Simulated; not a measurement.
# CrCoH3: one candidate structure

Where does CrCoH3 go from the start given, tetragonal perovskite type (P4mm, No. 99)?

Computed with an electronic-structure code (DFT PBE, scalar-relativistic, plane waves, PAW, unless a step's input says otherwise).

### 1 Starting point

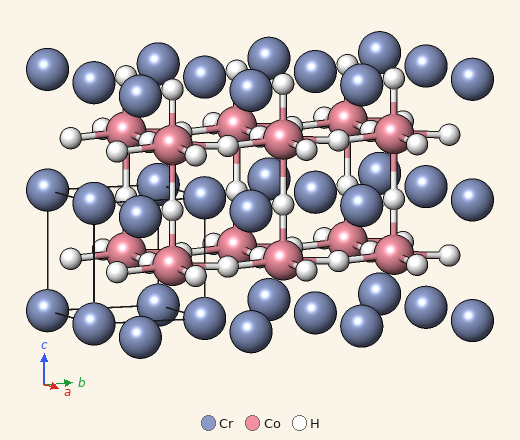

The starting structure, seen slightly off an axis (chromium light blue, cobalt pink, hydrogen white). 2×3×2 cells are drawn. Atoms on the faces are drawn again on the opposite ones.

Coordinates:

```cif
data_structure
_symmetry_space_group_name_H-M 'P 1'
_symmetry_Int_Tables_number 1
_cell_length_a 3.2372
_cell_length_b 3.2372
_cell_length_c 3.2777
_cell_angle_alpha 90.000
_cell_angle_beta 90.000
_cell_angle_gamma 90.000
_cell_volume 34.35
loop_
_atom_site_label
_atom_site_type_symbol
_atom_site_fract_x
_atom_site_fract_y
_atom_site_fract_z
_atom_site_occupancy
Cr1 Cr 0.00000 0.00000 0.00000 1
Co1 Co 0.50000 0.50000 0.51500 1
H1 H 0.50000 0.50000 0.97500 1
H2 H 0.00000 0.50000 0.48500 1
H3 H 0.50000 0.00000 0.48500 1
```

### 2 A first look at the start

input.yaml reads:

```yaml
crystal:
  lattice:
    - [3.2371626982, 0.0, 0.0]
    - [0.0, 3.2371626982, 0.0]
    - [0.0, 0.0, 3.2777286468]
  atoms:
    - { symbol: Cr, position: [0.0, 0.0, 0.0], spin: 3.0 }
    - { symbol: Co, position: [0.5, 0.5, 0.515], spin: 3.0 }
    - { symbol: H, position: [0.5, 0.5, 0.975] }
    - { symbol: H, position: [0.0, 0.5, 0.485] }
    - { symbol: H, position: [0.5, 0.0, 0.485] }
basis:
  ecutwfc: 420
kpoints:
  mp_grid: { grid: [6, 6, 6] }
hamiltonian:
  xc: pbe
scf:
  occupations: { method: gaussian, width: 0.1 }
  lower_state_search: "off"
output:
  forces: true
  stress: true
  eigenvalues: true
  populations: true
magnetization:
  spin_polarized: true
```

On the command line:

```sh
dft run input.yaml --threads 1 --pin off --max-ram 2560MiB --backend cpu --events-out ev --progress --plain --runs-dir out
```

The program printed (excerpt; [...] marks lines left out):

```text
[...]
SCF converged after 22 iterations
Magnetization: 3.2677 μB (18.6338 up, 15.3662 down)
Absolute magnetization: 3.8887 μB (∫|ρ↑−ρ↓|, with the PAW one-centre terms)
Spin contamination: 0.3031 ħ² per cell (⟨S²⟩ above its minimum at these occupations)
Per-site moments (μB) at R_I (Å): [(3.0113210768001957, 0.9358339204793189), (-0.1761658017586371, 0.6219490107303001), (-0.018247835939907482, 0.6219490107303001), (-0.020110844228512413, 0.6688957773275642), (-0.02011084422851246, 0.6688957773275642)]
Free energy (F): -8550.719526 eV
[...]
E sigma→0 (E₀):  -8550.713203 eV
Entropy (-TS):   -0.012646 eV (-2.529 meV/atom)
Fermi energy:    13.422543 eV
[...]
--- Forces (eV/Å), atoms counted from 1 ---
  atom   1  Cr     0.00000000     0.00000000     0.06757690
  atom   2  Co    -0.00000000     0.00000000    -1.12935962
  atom   3  H     -0.00000000     0.00000000     1.08625880
  atom   4  H      0.00000000     0.00000000    -0.01226827
  atom   5  H     -0.00000000     0.00000000    -0.01226827
[...]
--- Stress (GPa, compression-positive) ---
       -1.731031       0.000000       0.000000
        0.000000      -1.731031       0.000000
        0.000000       0.000000      -0.727441
  P = ⅓ Tr σ = -1.3965 GPa (-13.965 kbar)
--- Band table (eV; the first three rows and the last of 80) ---
  k-point 0 ↑: bands = ["-81.0954", "-59.3824", "-44.4512", "-44.4201", "-44.4201", "-30.7442", "-30.7374", "-30.7374", "1.8841", "7.0781", "7.1303", "11.7403", "11.7403", "11.7967", "12.1237", "12.1801", "13.4664", "13.4664", "13.4689", "17.6759", "18.3085", "18.3085", "19.3463", [...]
--- Löwdin populations: 5 sites ---
  site symbol       q [e]    m [muB]
     0     Cr     13.4689     3.6284
     1     Co     16.6631    -0.2515
     2      H      1.2060    -0.0414
     3      H      1.2108    -0.0405
     4      H      1.2108    -0.0405
  spilling = 0.007071 (of n_electrons = 34.000000)
```

Wall time 19 s (1 thread of Arm Neoverse V1, shared host); peak memory 0.35 GiB.

Per atom:

| atom | moment in the atom's sphere (μB) | Löwdin electrons |
| --- | --- | --- |
| Cr1 | 3.01 | 13.47 |
| Co2 | -0.18 | 16.66 |
| H3 | -0.02 | 1.21 |
| H4 | -0.02 | 1.21 |
| H5 | -0.02 | 1.21 |

The Löwdin counts miss 0.24 of the 34 electrons, which the atomic orbitals do not span, so they are no charges.

From the probe: pressure -1.4 GPa, largest force 1.13 eV/Å, gap on this mesh none (metal). Stress or forces are large, so a loose relaxation on a coarse mesh comes first.

### 3 Rough relaxation on the coarse mesh

Edit input.yaml of step 2 so:

```diff
@@ -6,4 +6,4 @@
   atoms:
-    - { symbol: Cr, position: [0.0, 0.0, 0.0], spin: 3.0 }
-    - { symbol: Co, position: [0.5, 0.5, 0.515], spin: 3.0 }
+    - { symbol: Cr, position: [0.0, 0.0, 0.0], spin: 3.31 }
+    - { symbol: Co, position: [0.5, 0.5, 0.515], spin: -0.19 }
     - { symbol: H, position: [0.5, 0.5, 0.975] }
@@ -27 +27,6 @@
   spin_polarized: true
+relax:
+  adjacent_minimum: "off"
+  f_tol: 0.04
+  max_steps: 70
+  cell: { stress_tol: 0.4 }
```

On the command line:

```sh
dft run input.yaml --threads 1 --pin off --max-ram 2560MiB --backend cpu --events-out ev --progress --plain --runs-dir out
```

The program printed:

```text
Warning: RAYON_NUM_THREADS=1 ignored (pool sized by the plan → 1); use --threads N
Engine: dft, aarch64-unknown-linux-gnu
Pseudopotentials: kind: paw
Pseudopotential: Cr, paw, valence charge 14, recommended cutoff 420 eV (normal), Cr.paw
Pseudopotential: Co, paw, valence charge 17, recommended cutoff 420 eV (normal), Co.paw
Pseudopotential: H, paw, valence charge 1, recommended cutoff 420 eV (normal), H.paw
Functional definition: PBE
  parameter kappa = 0.804
  parameter beta = 0.06672455060314922
  exchange = pbe_x(kappa = kappa, mu = beta*pi^2/3)
  correlation = pbe_c(beta = beta)
Crystal: 5 atoms, lattice volume = 34.348 Å³
Basis set: ecut = 420 eV, 691 PW (Γ), exchange–correlation on 48×48×48 points (8 copies of the dense FFT grid, shifted against one another)
Bands: 24, of which v1, the nominal top of the filled ones, is band 17 counted from 1 (16 counted from 0)
Symmetry: 8 space group operations
Space group: P4mm (ITA 99), of the structure as read, at distance tolerance 3.3e-5 Å
Magnetic group: BNS 99.163 (UNI 823), of the structure as read, at distance tolerance 3.3e-5 Å
k-points: 40 of 216 (time reversal used)
Non-local potential: Cr, projectors of the file, l = 0: 3, l = 1: 2, l = 2: 3, l = 3: 1
Non-local potential: Co, projectors of the file, l = 0: 3, l = 1: 2, l = 2: 3, l = 3: 1
Non-local potential: H, projectors of the file, l = 0: 2, l = 1: 1
PAW form: soft (Blöchl's): semilocal exchange-correlation on the pseudo side does not see the compensation charge
PAW one-centre angular grid: Cr, 590 points (default); XC on 64 Gauss nodes
PAW one-centre angular grid: Co, 590 points (default); XC on 64 Gauss nodes
PAW one-centre angular grid: H, 110 points (default); XC on 64 Gauss nodes
Initial density: superposition of atomic densities (chi_scale 0.1, normalization cell)
Starting moments: Σ|m| = 3.5 μB on 2 of 5 sites
Initial wavefunctions: pseudopotential atomic-orbital guess
Functional: x = pbe(κ = 0.804, μ = 0.2195149727645171), c = pbe(β = 0.06672455060314922)
SCF iter   1: F=—  HF=-8558.193808 eV  |F-HF|=—  |Δ(HF+E_count)|=         —  Δρ=2.99e-1 (↑2.99e-1 ↓1.48e-1)  dr2=7.30e1  dr2_m=3.87e0  M=1.999 μB ∫|m|=2.097 μB  β_m=0.30  ethr=3.10e-3  ⟨swp⟩=4.0  Hψ=6844  notcnv=0
preconditioner: auto → none  [metal: Δε(μ)=0.015 eV  Ē_g=9.325 eV  σ=0.100 eV  W_gap=0.08  n_scr=6 (ndim 8)  ℏωp=26.9 eV  f_vac=0.000  D(μ)=2.86/eV (n_scr^D=32)  sad-step TF]
SCF iter   2: F=—  HF=-8553.358574 eV  |F-HF|=—  |Δ(HF+E_count)|=    4.84e0  Δρ=2.14e-1 (↑2.14e-1 ↓2.01e-1)  dr2=3.94e1  dr2_m=1.41e-1  M=2.944 μB ∫|m|=3.285 μB  β_m=1.00  ethr=3.10e-3  ⟨swp⟩=3.1  Hψ=4789  notcnv=0  defer=152
SCF iter   3: F=—  HF=-8551.262776 eV  |F-HF|=—  |Δ(HF+E_count)|=    2.10e0  Δρ=7.55e-2 (↑7.55e-2 ↓5.27e-2)  dr2=6.69e0  dr2_m=1.07e-1  M=3.250 μB ∫|m|=3.341 μB  β_m=0.30  ethr=3.10e-3  ⟨swp⟩=3.0  Hψ=4636  notcnv=0  defer=100
SCF iter   4: F=—  HF=-8550.721916 eV  |F-HF|=—  |Δ(HF+E_count)|=   5.41e-1  Δρ=3.63e-2 (↑3.63e-2 ↓2.32e-2)  dr2=3.33e-1  dr2_m=1.16e-1  M=3.255 μB ∫|m|=3.612 μB  β_m=1.00  ethr=3.10e-3  ⟨swp⟩=2.0  Hψ=3101  notcnv=0  defer=108
SCF iter   5: F=—  HF=-8550.678528 eV  |F-HF|=—  |Δ(HF+E_count)|=   4.34e-2  Δρ=2.65e-2 (↑2.65e-2 ↓1.36e-2)  dr2=5.47e-1  dr2_m=1.90e-2  M=3.330 μB ∫|m|=3.798 μB  β_m=1.00  ethr=9.80e-4  ⟨swp⟩=2.3  Hψ=3410  notcnv=0  defer=108
SCF iter   6: F=—  HF=-8550.679183 eV  |F-HF|=—  |Δ(HF+E_count)|=   6.55e-4  Δρ=3.94e-3 (↑3.94e-3 ↓3.46e-3)  dr2=1.24e-2  dr2_m=7.77e-4  M=3.291 μB ∫|m|=3.786 μB  β_m=0.30  ethr=9.80e-4  ⟨swp⟩=2.0  Hψ=2425  notcnv=0  defer=108
Mixer restart at iter 6: flushing history
spin-set hold released at iteration 6 (site moments contracting): the magnetisation degrees of freedom join the quasi-Newton model from the next iteration; the mixer history was flushed
SCF iter   7: F=—  HF=-8550.703607 eV  |F-HF|=—  |Δ(HF+E_count)|=   2.44e-2  Δρ=9.25e-3 (↑9.25e-3 ↓6.92e-3)  dr2=7.55e-2  dr2_m=3.33e-3  M=3.267 μB ∫|m|=3.753 μB  β_m=0.30  ethr=3.66e-5  ⟨swp⟩=2.0  Hψ=2677  notcnv=0  defer=108
SCF iter   8: F=—  HF=-8550.726708 eV  |F-HF|=—  |Δ(HF+E_count)|=   2.31e-2  Δρ=2.26e-2 (↑2.26e-2 ↓1.36e-2)  dr2=4.12e-1  dr2_m=7.93e-3  M=3.318 μB ∫|m|=3.870 μB  β_m=0.04  ethr=3.66e-5  ⟨swp⟩=2.2  Hψ=3759  notcnv=0  defer=108  recentre
SCF iter   9: F=—  HF=-8550.705571 eV  |F-HF|=—  |Δ(HF+E_count)|=   2.11e-2  Δρ=1.99e-3 (↑1.91e-3 ↓1.99e-3)  dr2=3.43e-4  dr2_m=9.33e-4  M=3.280 μB ∫|m|=3.798 μB  β_m=0.07  ethr=3.66e-5  ⟨swp⟩=2.2  Hψ=3282  notcnv=0  defer=108
SCF iter  10: F=—  HF=-8550.709066 eV  |F-HF|=—  |Δ(HF+E_count)|=   3.50e-3  Δρ=1.88e-3 (↑1.88e-3 ↓1.83e-3)  dr2=2.23e-4  dr2_m=8.86e-4  M=3.280 μB ∫|m|=3.807 μB  β_m=0.28  ethr=1.01e-6  ⟨swp⟩=1.3  Hψ=2247  notcnv=0  defer=108
SCF iter  11: F=—  HF=-8550.717678 eV  |F-HF|=—  |Δ(HF+E_count)|=   8.61e-3  Δρ=2.48e-3 (↑2.48e-3 ↓1.19e-3)  dr2=8.62e-4  dr2_m=8.70e-4  M=3.274 μB ∫|m|=3.832 μB  β_m=0.56  ethr=6.56e-7  ⟨swp⟩=2.0  Hψ=3192  notcnv=0  defer=108
SCF iter  12: F=—  HF=-8550.719664 eV  |F-HF|=—  |Δ(HF+E_count)|=   1.99e-3  Δρ=1.39e-3 (↑1.39e-3 ↓9.57e-4)  dr2=7.51e-4  dr2_m=2.57e-4  M=3.273 μB ∫|m|=3.882 μB  β_m=0.45  ethr=6.56e-7  ⟨swp⟩=2.4  Hψ=3224  notcnv=0  defer=108
SCF iter  13: F=—  HF=-8550.719541 eV  |F-HF|=—  |Δ(HF+E_count)|=   1.23e-4  Δρ=2.32e-4 (↑2.32e-4 ↓1.02e-4)  dr2=6.04e-6  dr2_m=4.56e-6  M=3.268 μB ∫|m|=3.887 μB  β_m=0.60  ethr=6.56e-7  ⟨swp⟩=2.0  Hψ=2996  notcnv=0  defer=108
SCF iter  14: F=—  HF=-8550.719525 eV  |F-HF|=—  |Δ(HF+E_count)|=   1.53e-5  Δρ=5.97e-5 (↑5.97e-5 ↓4.75e-5)  dr2=3.95e-7  dr2_m=4.14e-7  M=3.268 μB ∫|m|=3.889 μB  β_m=0.77  ethr=1.78e-8  ⟨swp⟩=2.2  Hψ=2876  notcnv=0  defer=108
SCF iter  15: F=—  HF=-8550.719526 eV  |F-HF|=—  |Δ(HF+E_count)|=   5.58e-7  Δρ=1.36e-5 (↑1.34e-5 ↓1.36e-5)  dr2=1.39e-7  dr2_m=1.14e-8  M=3.268 μB ∫|m|=3.889 μB  β_m=0.75  ethr=2.94e-10  ⟨swp⟩=7.8  Hψ=8541  notcnv=0
iter 16 did not close the SCF: its close was put off until two iterations running show no level that it waits for move by more than its bar (scf_convergence_deferred on its scf_iter line)
SCF iter  16: F=-8550.719526 eV  HF=-8550.719526 eV  |F-HF|=3.54e-8  |Δ(HF+E_count)|=   2.23e-9  Δρ=7.18e-6 (↑7.18e-6 ↓6.30e-6)  dr2=4.17e-8  dr2_m=8.14e-10  M=3.268 μB ∫|m|=3.889 μB  β_m=0.83  ethr=2.94e-10  ⟨swp⟩=3.4  Hψ=5026  notcnv=0
SCF iter  17: F=—  HF=-8550.719526 eV  |F-HF|=—  |Δ(HF+E_count)|=   7.26e-8  Δρ=4.06e-5 (↑4.06e-5 ↓2.38e-5)  dr2=1.28e-6  dr2_m=3.08e-8  M=3.268 μB ∫|m|=3.889 μB  β_m=0.47  ethr=1.23e-10  ⟨swp⟩=2.0  Hψ=3190  notcnv=0  recentre
SCF iter  18: F=-8550.719526 eV  HF=-8550.719526 eV  |F-HF|=2.93e-10  |Δ(HF+E_count)|=   7.40e-8  Δρ=1.14e-6 (↑1.14e-6 ↓7.90e-7)  dr2=5.09e-10  dr2_m=1.16e-10  M=3.268 μB ∫|m|=3.889 μB  ethr=1.23e-10  ⟨swp⟩=2.0  Hψ=5880  notcnv=0
SCF 1 converged in 18 iterations: F = -8550.719526 eV  dr2 = 5.09e-10
relax step   1: F+E_penalty+E_count = -8550.71952601 eV  Δ(F+E_penalty+E_count) = +0.000e0 eV  max|allowed force component| = 1.129e0 eV/Å  Δτ_max = 0.0000 Å  P = -1.397 GPa  Ω = 34.348 Å³  (18 SCF iters, dr2 threshold 1.00e-7 eV, accepted)
[... 17 lines left out ...]
relax step   2: F+E_penalty+E_count = -8550.76342970 eV  Δ(F+E_penalty+E_count) = -4.390e-2 eV  max|allowed force component| = 7.887e-1 eV/Å  Δτ_max = 0.0348 Å  P = +0.334 GPa  Ω = 33.772 Å³  energy of the carried Pulay correction = +9.099e-4 eV  (10 SCF iters, dr2 threshold 5.00e-7 eV, accepted)
[... 13 lines left out ...]
relax step   3: F+E_penalty+E_count = -8550.79050130 eV  Δ(F+E_penalty+E_count) = -2.707e-2 eV  max|allowed force component| = 8.775e-2 eV/Å  Δτ_max = 0.0524 Å  P = -0.017 GPa  Ω = 33.761 Å³  energy of the carried Pulay correction = +9.258e-4 eV  (8 SCF iters, dr2 threshold 5.00e-7 eV, accepted)
[... 12 lines left out ...]
relax step   4: F+E_penalty+E_count = -8550.79435354 eV  Δ(F+E_penalty+E_count) = -3.852e-3 eV  max|allowed force component| = 7.863e-3 eV/Å  Δτ_max = 0.0457 Å  P = +0.006 GPa  Ω = 33.773 Å³  energy of the carried Pulay correction = +9.069e-4 eV  (8 SCF iters, dr2 threshold 5.00e-7 eV, accepted)
[... 10 lines left out ...]
relax step   5: F+E_penalty+E_count = -8550.79363005 eV  Δ(F+E_penalty+E_count) = +7.235e-4 eV  max|allowed force component| = 7.690e-3 eV/Å  Δτ_max = 0.0000 Å  P = -0.014 GPa  Ω = 33.773 Å³  stress off target by 3.53e-2 GPa  SCF on the basis re-selected at this cell (its energy is not comparable with the rows above)  (6 SCF iters)
basis re-selected at this cell: Δ(F+E_penalty+E_count) = +7.235e-4 eV, ΔP = -0.020 GPa vs the last step (what re-selecting the basis moved, of the pressure what is left beyond the Pulay correction that the steps carried, after the strain that the cell walked since its last selection, with what the two solves' SCF thresholds leave and, on support functions, any second-order correction that the steps lacked; it is no measure of the basis error at this ecutwfc). This SCF's stress stands 3.53e-2 GPa from its target on what of the cell is left free (relax.cell.stress_tol is 4.00e-1 GPa) and its largest allowed force component is 7.69e-3 eV/Å (relax.f_tol is 4.00e-2 eV/Å): within both
SCF converged after 6 iterations
Magnetization: 3.2605 μB (18.6303 up, 15.3697 down)
Absolute magnetization: 3.8418 μB (∫|ρ↑−ρ↓|, with the PAW one-centre terms)
Spin contamination: 0.2910 ħ² per cell (⟨S²⟩ above its minimum at these occupations)
Per-site moments (μB) at R_I (Å): [(2.9967957033096266, 0.9383872549517146), (-0.17006150787859686, 0.6664756671819533), (-0.02018977868096462, 0.6664756671819533), (-0.020182038029473246, 0.6666557983741443), (-0.020182038029473368, 0.6666557983741443)]
Free energy (F): -8550.793630 eV
Harris-Foulkes:  -8550.793630 eV  (|F-HF|=4.20e-10)
Internal energy: -8550.781389 eV  (E = F + TS)
E sigma→0 (E₀):  -8550.787509 eV
Entropy (-TS):   -0.012241 eV (-2.448 meV/atom)
Fermi energy:    13.734864 eV
--- Per-component energies (eV) ---
  E_band       = -527.698230
  E_kinetic    = 841.900541
  E_local      = -4887.709941  (includes V_loc(G=0)·N_el)
  E_nonlocal   = 547.121382
  E_hartree    = 2065.998104
  E_xc         = -325.512708
  E_vxc        = -418.136933  (∫ρ·V_xc dr)
  E_paw        = -2719.715539  (= ΣΔE_a)
  E_vpaw       = -742.868207  (= ΣTr[D̂ρ^β])
  E_aug_tail   = -0.002721  (compensation charges beyond the density's cutoff)
  E_ewald      = -4072.860507
  E_smearing   = -0.012241  (= −TS)
  E_closure    = 0.000000  (closes the sum)
  Σ components = -8550.793630   (vs F -8550.793630, Δ=0.00e0)
--- Forces (eV/Å), atoms counted from 1 ---
  atom   1  Cr    -0.00000000     0.00000000    -0.00768816
  atom   2  Co     0.00000000    -0.00000000     0.00045145
  atom   3  H     -0.00000000     0.00000000    -0.00019245
  atom   4  H      0.00000000    -0.00000000     0.00371871
  atom   5  H      0.00000000    -0.00000000     0.00371871
  max |Σ_I F_I| component: 8.26e-6 eV/Å
--- Stress (GPa, compression-positive) ---
       -0.002626      -0.000000      -0.000000
       -0.000000      -0.002626       0.000000
       -0.000000       0.000000      -0.035345
  P = ⅓ Tr σ = -0.0135 GPa (-0.135 kbar)
--- Band table (eV; the first three rows and the last of 80) ---
  k-point 0 ↑: bands = ["-80.8182", "-59.0792", "-44.1534", "-44.1532", "-44.1532", "-30.4368", "-30.4368", "-30.4368", "2.0355", "7.2889", "7.2890", "12.0310", "12.0310", "12.0318", "12.4451", "12.4461", "13.7868", "13.7870", "13.7870", "18.5224", "18.5314", "18.5314", "19.7144", "19.7146"]
  k-point 1 ↑: bands = ["-80.8179", "-59.0785", "-44.1570", "-44.1530", "-44.1530", "-30.4478", "-30.4360", "-30.4360", "2.4295", "7.2623", "7.4762", "12.0021", "12.0021", "12.1439", "12.1993", "12.5983", "13.3585", "13.3585", "13.6682", "15.9368", "19.4278", "19.4278", "19.6224", "20.6383"]
  k-point 2 ↑: bands = ["-80.8175", "-59.0771", "-44.1643", "-44.1526", "-44.1526", "-30.4697", "-30.4345", "-30.4345", "3.5103", "6.8008", "7.9287", "11.6189", "11.9949", "11.9949", "12.4504", "12.6534", "12.6534", "12.9088", "13.3486", "13.9127", "19.4417", "20.1639", "21.5037", "21.5037"]
  k-point 39 ↓: bands = ["-81.0471", "-55.6592", "-44.3942", "-44.3942", "-44.3942", "-27.1107", "-27.1107", "-27.1106", "8.1867", "8.1868", "8.1868", "11.0136", "11.0144", "11.0144", "12.5233", "12.5234", "16.8253", "16.8257", "16.9317", "17.5448", "17.5448", "17.5468", "19.1910", "19.1910"]
--- Relaxed structure (4 steps of the walk, 4 accepted, 1 SCFs on fresh bases) ---
  F+E_penalty+E_count = -8550.79363005 eV   max|allowed force component| = 7.690e-3 eV/Å   (the final SCF, on the basis selected at the relaxed cell)
  cell:  # Å, volume = 33.7734 Å³
    - [3.2321895589237184, 9.589758420699765e-35, 1.0788478223287237e-33]
    - [9.589758420699765e-35, 3.2321895589237184, 0.0]
    - [1.0923672185988412e-33, 0.0, 3.2328170185853184]
  atoms:
    - { symbol: Cr, position: [8.745674166526935e-34, 4.126089130307967e-84, -0.0055668302468804415] }
    - { symbol: Co, position: [0.5, 0.5, 0.4932159430599154] }
    - { symbol: H, position: [0.5, 0.5, 0.9929963444309758] }
    - { symbol: H, position: [-4.75955056681738e-35, 0.5, 0.4896772713779945] }
    - { symbol: H, position: [0.5, 4.910125877681493e-69, 0.4896772713779945] }
--- Löwdin populations: 5 sites ---
  site symbol       q [e]    m [muB]
     0     Cr     13.4719     3.6009
     1     Co     16.6649    -0.2327
     2      H      1.2079    -0.0404
     3      H      1.2079    -0.0404
     4      H      1.2079    -0.0404
  spilling = 0.007041 (of n_electrons = 34.000000)
```

Run time: 54 s. Hardware: 1 thread of Arm Neoverse V1, shared host; peak memory 0.37 GiB.

The steps of the relaxation:

```csv
step,energy from step 1 (eV/cell),largest force component (eV/Å),pressure (GPa),volume (Å³)
1,0.0000,1.1293,-1.40,34.35
2,-0.0439,0.7887,0.33,33.77
3,-0.0710,0.0878,-0.02,33.76
4,-0.0748,0.0079,0.01,33.77
5,-0.0741,0.0077,-0.01,33.77
```

Step 1 is the start. Step 5 repeats the geometry before it on a plane-wave basis chosen anew for that cell, so its energy need not be comparable with the rows above.

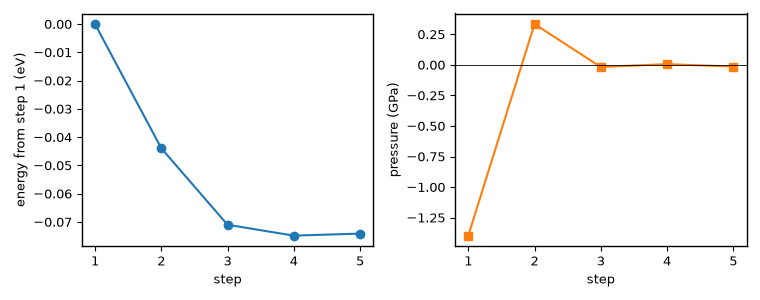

Energy and pressure along the relaxation.

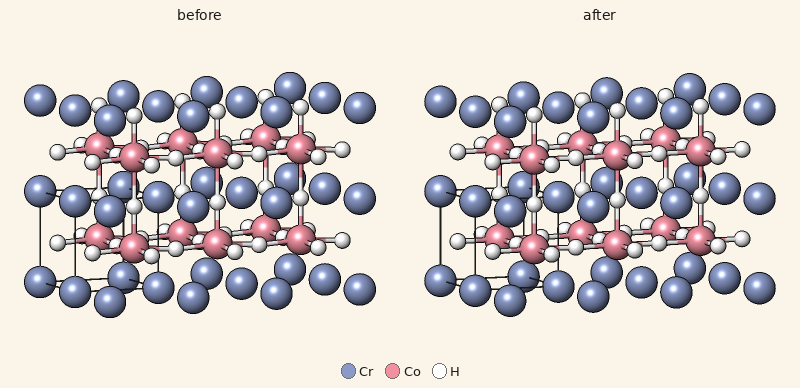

Before and after, at one scale.

|  | before | after | change |
| --- | --- | --- | --- |
| a (Å) | 3.237 | 3.232 | -0.2 % |
| b (Å) | 3.237 | 3.232 | -0.2 % |
| c (Å) | 3.278 | 3.233 | -1.4 % |
| volume (Å³/atom) | 6.87 | 6.75 | -1.7 % |
| shortest distance (Å) | 1.508 | 1.616 | +7.2 % |
| space group (0.01 Å) | P4mm | P4mm | same |

The run keeps the 8 symmetry operations of the start, so it could not have lowered the symmetry.

Site by site:

| atom | moment in the atom's sphere (μB) | Löwdin electrons |
| --- | --- | --- |
| Cr1 | 3.00 | 13.47 |
| Co2 | -0.17 | 16.66 |
| H3 | -0.02 | 1.21 |
| H4 | -0.02 | 1.21 |
| H5 | -0.02 | 1.21 |

The Löwdin counts miss 0.24 of the 34 electrons, which the atomic orbitals do not span, so they are no charges.

(Part 1 of 2 ends here.)
